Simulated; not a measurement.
**Single-point calculation of FeI3**

System: FeI3 (8 atoms in the cell).
Method: DFT PBEsol, scalar-relativistic, plane waves, PAW, spin-polarised.

The structure was built on a prototype by a generator; it need not be a known phase. Figures and captions count atoms from 1; the log counts them from 0 in places.

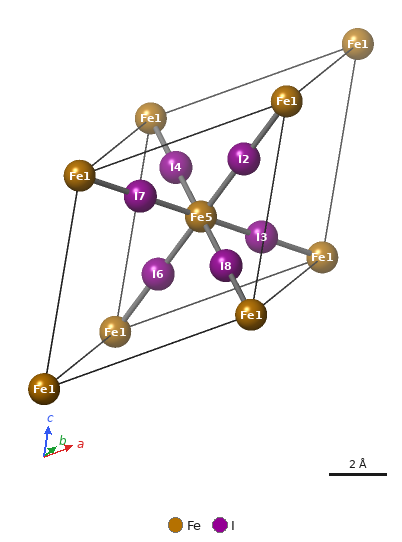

Fig. 1: The structure (ball-and-stick view of the reduced cell, seen slightly off an axis; atoms are numbered from 1 in the order of the input). An atom can appear more than once, as a periodic image.

**Results in brief**

| quantity | value |
| --- | --- |
| outcome | converged |
| space group (tolerance 0.01 Å) | Pm-3m (221) |
| electrons treated | 134 |
| free energy | −53490.3867 eV |
| Fermi energy | 3.978 eV |
| gap on the k-point mesh | none (metallic) |
| net moment of the cell | 0.00 μB |
| integrated absolute moment | 7.28 μB |
| pressure | −1.60 GPa |
| largest force (length of the vector) | under 0.001 eV/Å |
| hardware | 2 threads of Arm Neoverse V2, 24 GiB of memory available, shared host |
| wall time | 29 s (CPU time 58 s) |
| peak memory | 1 GiB |

**Input file**
```yaml
crystal:
  lattice:
    - [5.5237227137, 0.0, 5.5237227137]
    - [0.0, 5.5237227137, 5.5237227137]
    - [0.0, 0.0, 11.0474454274]
  atoms:
    - { symbol: Fe, position: [0.0, 0.0, 0.0], spin: 3.71 }
    - { symbol: I, position: [0.5, 0.0, 0.75] }
    - { symbol: I, position: [0.0, 0.0, 0.25] }
    - { symbol: I, position: [0.0, 0.5, 0.75] }
    - { symbol: Fe, position: [0.0, 0.0, 0.5], spin: -3.71 }
    - { symbol: I, position: [0.5, 0.0, 0.25] }
    - { symbol: I, position: [0.0, 0.0, 0.75] }
    - { symbol: I, position: [0.0, 0.5, 0.25] }
basis:
  ecutwfc: 420
  ecutrho_ratio: 4
kpoints:
  mp_grid: { grid: [6, 6, 3] }
hamiltonian:
  xc: pbesol
scf:
  occupations: { method: gaussian, width: 0.05 }
  lower_state_search: "off"
output:
  forces: true
  stress: true
  eigenvalues: true
  populations: true
magnetization:
  spin_polarized: true
checkpoint:
  read: start.run
  write: ck
  compress: false
  write_wavefunctions: false
  write_every: 100000
```

Command:
```bash
dft run input.yaml --threads 2 --pin off --max-ram 2662MiB --backend cpu --events-out ev --progress --plain --runs-dir out
```

**What the program printed**
```
Warning: checkpoint.read: hamiltonian.xc differs: saved pbe, current pbesol; the SCF iterates under this deck's functional from the saved state
Engine: dft, aarch64-unknown-linux-gnu
Pseudopotentials: kind: paw
Pseudopotential: Fe, paw, valence charge 16, recommended cutoff 420 eV (normal), Fe.paw
Pseudopotential: I, paw, valence charge 17, recommended cutoff 420 eV (normal), I.paw
Functional definition: PBEsol
  exchange = pbesol_x
  correlation = pbesol_c
Crystal: 8 atoms, lattice volume = 337.074 Å³
Basis set: ecut = 420 eV, 6615 PW (Γ), exchange–correlation on 108×108×150 points (8 copies of the dense FFT grid, shifted against one another)
Bands: 85, of which v1, the nominal top of the filled ones, is band 67 counted from 1 (66 counted from 0)
Symmetry: 48 space group operations
Space group: Fm-3m (ITA 225), of the structure as read, at distance tolerance 7.0e-5 Å
Magnetic group: BNS 225.121 (UNI 1623), of the structure as read, at distance tolerance 7.0e-5 Å
k-points: 10 of 108
Non-local potential: Fe, projectors of the file, l = 0: 3, l = 1: 2, l = 2: 3, l = 3: 1
Non-local potential: I, projectors of the file, l = 0: 2, l = 1: 2, l = 2: 2, l = 3: 2
PAW form: soft (Blöchl's): semilocal exchange-correlation on the pseudo side does not see the compensation charge
PAW frozen core: Fe, regenerated for the run's functional, and the local potential with it (the file was generated under x = pbe(κ = 0.804, μ = 0.2195149727645171), c = pbe(β = 0.06672455060314922))
PAW frozen core: I, regenerated for the run's functional, and the local potential with it (the file was generated under x = pbe(κ = 0.804, μ = 0.2195149727645171), c = pbe(β = 0.06672455060314922))
PAW one-centre angular grid: Fe, 590 points (default); XC on 64 Gauss nodes
PAW one-centre angular grid: I, 590 points (default); XC on 64 Gauss nodes
Initial density: read from a saved state, or passed on in memory by an earlier SCF of this step, an earlier step, the calling program or the single point that the run made first
Starting moments: Σ|m| = 7.42 μB on 2 of 8 sites; this step starts from the density that it was given
Initial wavefunctions: pseudopotential atomic-orbital guess
Functional: x = pbesol(κ = 0.804, μ = 0.12345679012345678), c = pbesol(β = 0.046)
the translation (0, 0, 0.5) carries every atom to within crystal.symmetry.tolerance of an atom of its element with the starting moment reversed, but both spin channels are solved: the run starts from a saved state that isn't shown to keep it, or this solve from the single point that its walk made first
iter 1 solved again at ethr=4.51e-5 eV; its pass at ethr=3.10e-3 eV (dr2=6.04e-2 eV) is discarded
SCF iter   1: F=—  HF=-53490.393034 eV  |F-HF|=—  |Δ(HF+E_count)|=         —  Δρ=2.44e-3 (↑2.44e-3 ↓2.44e-3)  dr2=5.22e-2  dr2_m=9.07e-4  M=0.000 μB ∫|m|=7.356 μB  β_m=0.30  ethr=4.51e-5  ⟨swp⟩=4.0  Hψ=10475  notcnv=0
preconditioner: auto → none  [metal: Δε(μ)=0.030 eV  Ē_g=9.084 eV  σ=0.050 eV  W_gap=0.31  n_scr=64 (ndim 8)  ℏωp=15.4 eV  f_vac=0.264  D(μ)=7.43/eV (n_scr^D=58)]
SCF iter   2: F=—  HF=-53490.432482 eV  |F-HF|=—  |Δ(HF+E_count)|=   3.94e-2  Δρ=1.02e-2 (↑1.02e-2 ↓1.02e-2)  dr2=1.10e0  dr2_m=1.44e-1  M=-0.000 μB ∫|m|=6.874 μB  β_m=0.10  ethr=3.90e-5  ⟨swp⟩=2.5  Hψ=3533  notcnv=0  recentre
preconditioner: auto → Resta (q_TF=auto, 2.339 Å⁻¹)  ε∞=3.9  [insulator: Δε(μ)=0.061 eV  Ē_g=9.083 eV  σ=0.050 eV  W_gap=0.60  n_scr=64 (ndim 8)  ℏωp=15.4 eV  f_vac=0.263  D(μ)=7.80/eV (n_scr^D=58)  ε∞_Penn≈3.9]
spin=Collinear: Resta preconditioning applied to the charge; magnetization (m = ρ↑ − ρ↓) channel mixes plain (no charge-response kernel on spin).
SCF iter   3: F=—  HF=-53490.389839 eV  |F-HF|=—  |Δ(HF+E_count)|=   4.26e-2  Δρ=1.46e-3 (↑1.46e-3 ↓1.46e-3)  dr2=1.52e-2  dr2_m=5.16e-4  M=0.000 μB ∫|m|=7.305 μB  β_m=0.09  ethr=3.90e-5  ⟨swp⟩=2.0  Hψ=3376  notcnv=0  defer=134
SCF iter   4: F=—  HF=-53490.388391 eV  |F-HF|=—  |Δ(HF+E_count)|=   1.45e-3  Δρ=1.08e-3 (↑1.08e-3 ↓1.07e-3)  dr2=7.86e-3  dr2_m=5.41e-4  M=-0.002 μB ∫|m|=7.290 μB  β_m=0.40  ethr=1.13e-5  ⟨swp⟩=1.0  Hψ=1570  notcnv=0  defer=134
SCF iter   5: F=—  HF=-53490.389005 eV  |F-HF|=—  |Δ(HF+E_count)|=   6.14e-4  Δρ=3.21e-3 (↑3.15e-3 ↓3.21e-3)  dr2=1.18e-1  dr2_m=1.34e-2  M=0.115 μB ∫|m|=7.284 μB  β_m=0.22  ethr=5.86e-6  ⟨swp⟩=2.0  Hψ=2910  notcnv=0  defer=134  recentre
SCF iter   6: F=—  HF=-53490.386766 eV  |F-HF|=—  |Δ(HF+E_count)|=   2.24e-3  Δρ=3.07e-4 (↑1.95e-4 ↓3.07e-4)  dr2=6.41e-4  dr2_m=9.23e-5  M=-0.004 μB ∫|m|=7.276 μB  β_m=0.26  ethr=5.86e-6  ⟨swp⟩=2.0  Hψ=1702  notcnv=0  defer=134
SCF iter   7: F=—  HF=-53490.386742 eV  |F-HF|=—  |Δ(HF+E_count)|=   2.40e-5  Δρ=5.99e-5 (↑5.99e-5 ↓4.46e-5)  dr2=1.48e-5  dr2_m=2.31e-6  M=-0.001 μB ∫|m|=7.283 μB  β_m=0.50  ethr=4.79e-7  ⟨swp⟩=2.4  Hψ=2309  notcnv=0  defer=134
SCF iter   8: F=—  HF=-53490.386682 eV  |F-HF|=—  |Δ(HF+E_count)|=   5.98e-5  Δρ=5.33e-5 (↑2.85e-5 ↓5.33e-5)  dr2=1.99e-5  dr2_m=2.39e-6  M=0.001 μB ∫|m|=7.283 μB  β_m=0.75  ethr=1.11e-8  ⟨swp⟩=2.8  Hψ=2909  notcnv=0  defer=134
SCF iter   9: F=—  HF=-53490.386682 eV  |F-HF|=—  |Δ(HF+E_count)|=   6.35e-8  Δρ=1.90e-5 (↑1.24e-5 ↓1.90e-5)  dr2=2.55e-6  dr2_m=2.85e-7  M=-0.000 μB ∫|m|=7.282 μB  β_m=0.84  ethr=1.11e-8  ⟨swp⟩=1.0  Hψ=1488  notcnv=0  defer=134
SCF iter  10: F=—  HF=-53490.386682 eV  |F-HF|=—  |Δ(HF+E_count)|=   2.20e-8  Δρ=8.15e-6 (↑2.50e-6 ↓8.15e-6)  dr2=4.20e-7  dr2_m=4.89e-8  M=-0.000 μB ∫|m|=7.282 μB  β_m=0.92  ethr=1.90e-9  ⟨swp⟩=1.0  Hψ=1488  notcnv=0  defer=134
SCF iter  11: F=-53490.386682 eV  HF=-53490.386682 eV  |F-HF|=2.44e-9  |Δ(HF+E_count)|=   9.90e-9  Δρ=7.70e-7 (↑7.70e-7 ↓5.00e-7)  dr2=6.80e-9  dr2_m=5.57e-10  M=0.000 μB ∫|m|=7.282 μB  ethr=7.46e-11  ⟨swp⟩=11.2  Hψ=8044  notcnv=0
SCF 1 converged in 11 iterations: F = -53490.386682 eV  dr2 = 6.80e-9
  greatest PAW one-centre occupation: 1.004 electrons in one spin orbital (limit 2), on the Fe atom at site 4 (counted from 0), in its partial waves of l = 1
```

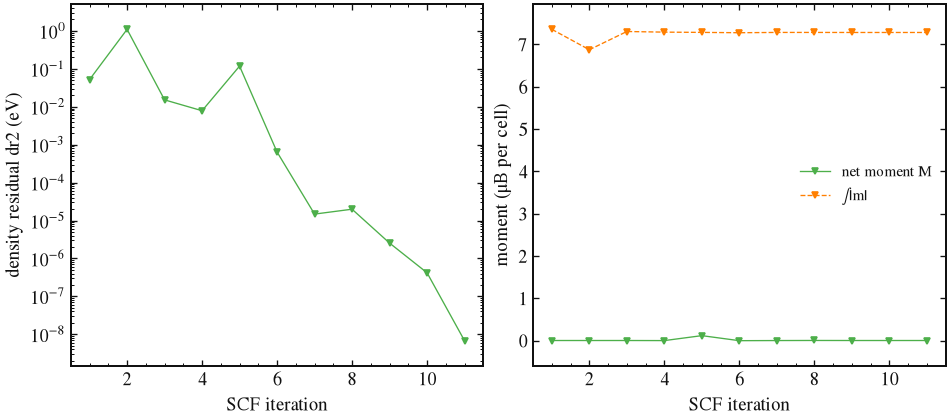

Fig. 2: Convergence of the self-consistent field: density residual dr2 and magnetic moment against the SCF iteration. The residual falls unevenly and jumps up by a factor of two or more 2 times on the way down. The net moment starts and ends at 0.0 μB per cell.

```
SCF converged after 11 iterations
Magnetization: 0.0000 μB (67.0000 up, 67.0000 down)
Absolute magnetization: 7.2786 μB (∫|ρ↑−ρ↓|, with the PAW one-centre terms)
Spin contamination: 4.1525 ħ² per cell (⟨S²⟩ above its minimum at these occupations)
Per-site moments (μB) at R_I (Å): [(3.3669973881365225, 1.139267809700625), (-5.872723244892996e-7, 1.139267809700625), (-5.872723245493465e-7, 1.139267809700625), (-5.872723249516619e-7, 1.139267809700625), (-3.3669747847303837, 1.139267809700625), (-5.872723247525969e-7, 1.139267809700625), (-5.872723238334827e-7, 1.139267809700625), (-5.872723250549061e-7, 1.139267809700625)]
Free energy (F): -53490.386682 eV
Harris-Foulkes:  -53490.386682 eV  (|F-HF|=2.44e-9)
Internal energy: -53490.378575 eV  (E = F + TS)
E sigma→0 (E₀):  -53490.382629 eV
Entropy (-TS):   -0.008107 eV (-1.013 meV/atom)
Fermi energy:    3.978355 eV
--- Per-component energies (eV) ---
  E_band       = -3381.010135
  E_kinetic    = 1813.530278
  E_local      = -22649.720293  (includes V_loc(G=0)·N_el)
  E_nonlocal   = -75.454803
  E_hartree    = 10846.534112
  E_xc         = -984.950114
  E_vxc        = -1056.942059  (∫ρ·V_xc dr)
  E_paw        = -31095.590261  (= ΣΔE_a)
  E_vpaw       = -3105.489329  (= ΣTr[D̂ρ^β])
  E_aug_tail   = 0.001688  (compensation charges beyond the density's cutoff)
  E_ewald      = -11347.560438
  E_core_change = 2.831256  (= ΣΔE_core)
  E_smearing   = -0.008107  (= −TS)
  E_closure    = 0.000000  (closes the sum)
  Σ components = -53490.386682   (vs F -53490.386682, Δ=0.00e0)
--- Forces (eV/Å), atoms counted from 1 ---
  atom   1  Fe     0.00000000     0.00000000    -0.00000000
  atom   2  I      0.00000660     0.00000000    -0.00000000
  atom   3  I      0.00000000    -0.00000000     0.00000660
  atom   4  I     -0.00000000     0.00000660    -0.00000000
  atom   5  Fe     0.00000000    -0.00000000    -0.00000000
  atom   6  I     -0.00000660    -0.00000000    -0.00000000
  atom   7  I      0.00000000    -0.00000000    -0.00000660
  atom   8  I     -0.00000000    -0.00000660     0.00000000
  max |Σ_I F_I| component: 5.79e-24 eV/Å
--- Stress (GPa, compression-positive) ---
       -1.595597      -0.000000      -0.000000
        0.000000      -1.595597       0.000000
        0.000000      -0.000000      -1.595597
  P = ⅓ Tr σ = -1.5956 GPa (-15.956 kbar)
--- Band table (eV; the first three rows and the last of 20) ---
  k-point 0 ↑: bands = ["-85.5923", "-81.8035", "-51.7608", "-51.7608", "-51.7608", "-48.0514", "-48.0514", "-48.0514", "-40.4899", "-40.4883", "-40.4883", "-40.4882", "-40.4882", "-40.4882", "-40.4353", "-40.4353", "-40.4353", "-40.4339", "-40.4339", "-40.4339", "-40.4334", "-40.4334", "-40.4334", "-40.4320", "-40.4320", "-40.4320", "-40.2953", "-40.2952", "-40.2952", "-40.2948", "-40.2948", "-40.2948", "-40.2947", "-40.2947", "-40.2947", "-40.2946", "-40.2946", "-40.2937", "-8.8275", "-8.0103", "-8.0103", "-8.0103", "-7.7182", "-7.7182", "-1.9828", "-0.1138", "-0.1138", "0.0698", "0.0698", "0.0698", "0.1850", "0.1850", "0.1850", "1.4102", "1.4102", "1.4102", "2.3994", "2.3994", "2.9731", "2.9731", "2.9731", "3.3944", "3.3944", "3.3944", "3.9640", "3.9640", "3.9640", "4.0337", "4.0337", "4.0337", "5.0643", "5.5738", "5.5738", "8.6188", "8.6577", "8.6577", "8.6577", "8.7318", "10.3997", "10.3997", "10.4836", "10.4836", "10.4836", "12.3046", "12.7679"]
  k-point 1 ↑: bands = ["-85.5923", "-81.8034", "-51.7608", "-51.7608", "-51.7608", "-48.0514", "-48.0514", "-48.0514", "-40.4894", "-40.4886", "-40.4883", "-40.4883", "-40.4882", "-40.4882", "-40.4349", "-40.4348", "-40.4348", "-40.4342", "-40.4340", "-40.4340", "-40.4333", "-40.4333", "-40.4331", "-40.4325", "-40.4325", "-40.4324", "-40.2952", "-40.2951", "-40.2951", "-40.2949", "-40.2949", "-40.2949", "-40.2948", "-40.2948", "-40.2947", "-40.2947", "-40.2945", "-40.2940", "-8.6532", "-8.2502", "-7.9436", "-7.9436", "-7.7978", "-7.7978", "-1.4115", "-0.3297", "-0.2317", "-0.2317", "0.1474", "0.1474", "0.1558", "0.6045", "0.6045", "1.4884", "1.5573", "1.5573", "2.1948", "2.1948", "2.3659", "2.6361", "2.6361", "3.1994", "3.4130", "3.4130", "3.6882", "3.6882", "3.7223", "4.0288", "4.0912", "4.0912", "4.9573", "4.9573", "6.3018", "8.0018", "9.4183", "9.4340", "10.2766", "10.2766", "10.6566", "10.7487", "10.7487", "10.7848", "11.4209", "11.4209", "11.9043"]
  k-point 2 ↑: bands = ["-85.5923", "-81.8034", "-51.7608", "-51.7608", "-51.7608", "-48.0514", "-48.0514", "-48.0514", "-40.4897", "-40.4884", "-40.4883", "-40.4882", "-40.4882", "-40.4882", "-40.4353", "-40.4351", "-40.4351", "-40.4339", "-40.4338", "-40.4338", "-40.4335", "-40.4335", "-40.4334", "-40.4323", "-40.4323", "-40.4320", "-40.2952", "-40.2952", "-40.2952", "-40.2948", "-40.2948", "-40.2948", "-40.2947", "-40.2947", "-40.2947", "-40.2946", "-40.2946", "-40.2938", "-8.7684", "-8.0436", "-8.0146", "-8.0146", "-7.7787", "-7.7160", "-1.7833", "-0.2724", "-0.1145", "0.0671", "0.0974", "0.0974", "0.2656", "0.2656", "0.3125", "1.4021", "1.4790", "1.4790", "2.2633", "2.3982", "2.8713", "2.8713", "2.9088", "3.1132", "3.2969", "3.2969", "3.7518", "3.7518", "3.9630", "4.0308", "4.0969", "4.0969", "4.9224", "5.5699", "5.7046", "8.8969", "8.8969", "8.9493", "8.9647", "9.2639", "10.4890", "10.5578", "10.7517", "10.7517", "10.7724", "11.7986", "12.2525"]
  k-point 9 ↓: bands = ["-85.5923", "-81.8034", "-51.7608", "-51.7608", "-51.7608", "-48.0514", "-48.0514", "-48.0514", "-40.4892", "-40.4889", "-40.4883", "-40.4882", "-40.4882", "-40.4882", "-40.4351", "-40.4345", "-40.4337", "-40.4337", "-40.4337", "-40.4337", "-40.4336", "-40.4336", "-40.4336", "-40.4336", "-40.4328", "-40.4323", "-40.2952", "-40.2950", "-40.2950", "-40.2949", "-40.2948", "-40.2948", "-40.2947", "-40.2947", "-40.2947", "-40.2946", "-40.2945", "-40.2943", "-8.4501", "-8.2966", "-8.0406", "-8.0318", "-7.8817", "-7.7539", "-1.0117", "-0.5944", "-0.1718", "0.1001", "0.1743", "0.2081", "0.4107", "0.5646", "0.7465", "1.4446", "1.6612", "1.8756", "2.0228", "2.1779", "2.2963", "2.3576", "2.6298", "2.7078", "2.7885", "3.0217", "3.1220", "3.2178", "3.7685", "4.0935", "4.2454", "4.2565", "4.3172", "5.1581", "8.4146", "8.8502", "9.5791", "9.6945", "10.3342", "10.7917", "10.9503", "11.0866", "11.1281", "11.2306", "11.3885", "11.4748", "11.7028"]
--- Löwdin populations: 8 sites ---
  site symbol       q [e]    m [muB]
     0     Fe     15.1388     3.3566
     1      I     17.2127    -0.0000
     2      I     17.2127    -0.0000
     3      I     17.2127    -0.0000
     4     Fe     15.1388    -3.3566
     5      I     17.2127    -0.0000
     6      I     17.2127    -0.0000
     7      I     17.2127    -0.0000
  spilling = 0.003331 (of n_electrons = 134.000000)
```

**File populations.tsv**
```
# site	symbol	l	j	q_up	q_dn
# orbitals = lowdin
# n_electrons = 134.000000
# spilling = 0.003331
0	Fe	0_3S	-	0.997785	0.998148
0	Fe	0_4S	-	0.314163	0.305198
0	Fe	1_3P	-	2.999425	2.999463
0	Fe	2_3D	-	4.936324	1.588305
1	I	0_5S	-	0.978177	0.978177
1	I	1_5P	-	2.628331	2.628332
1	I	2_4D	-	4.999829	4.999829
2	I	0_5S	-	0.978177	0.978177
2	I	1_5P	-	2.628331	2.628332
2	I	2_4D	-	4.999829	4.999829
3	I	0_5S	-	0.978177	0.978177
3	I	1_5P	-	2.628331	2.628332
3	I	2_4D	-	4.999829	4.999829
4	Fe	0_3S	-	0.998148	0.997785
4	Fe	0_4S	-	0.305198	0.314164
4	Fe	1_3P	-	2.999463	2.999425
4	Fe	2_3D	-	1.588331	4.936325
5	I	0_5S	-	0.978177	0.978177
5	I	1_5P	-	2.628331	2.628332
5	I	2_4D	-	4.999829	4.999829
6	I	0_5S	-	0.978177	0.978177
6	I	1_5P	-	2.628331	2.628332
6	I	2_4D	-	4.999829	4.999829
7	I	0_5S	-	0.978177	0.978177
7	I	1_5P	-	2.628331	2.628332
7	I	2_4D	-	4.999829	4.999829
```

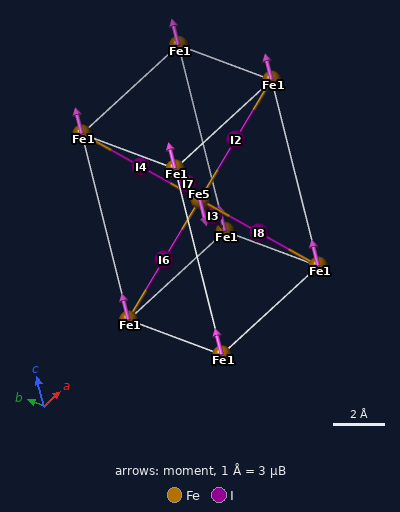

Fig. 3: Magnetic moments of the sites as pink arrows (ball-and-stick view of the reduced cell, seen slightly off an axis; atoms are numbered from 1 in the order of the input); small moments hardly show. The run is collinear, so the axis drawn is arbitrary. Site moments: Fe1 (3.37 μB); Fe5 (−3.37 μB). They are counted near the atoms and needn't add up to the moment of the cell.

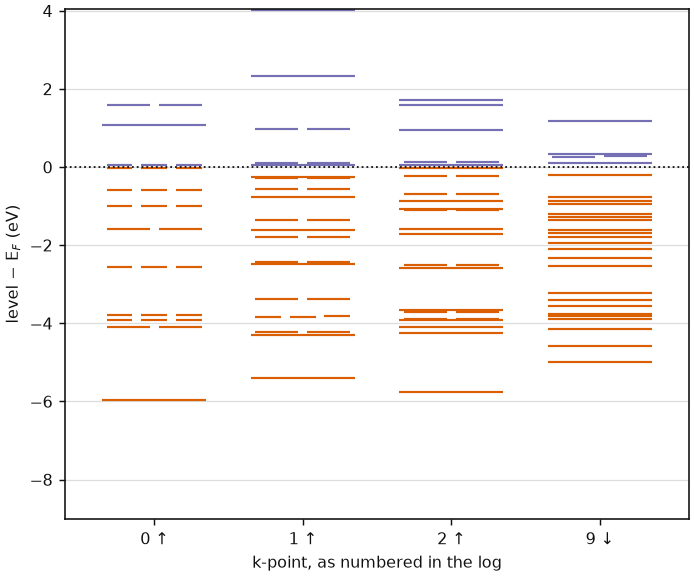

Fig. 4: Kohn–Sham levels near the Fermi level (dotted) at the few k-points that the log prints; levels within 0.02 eV of each other stand side by side. The system is metallic on the full mesh.
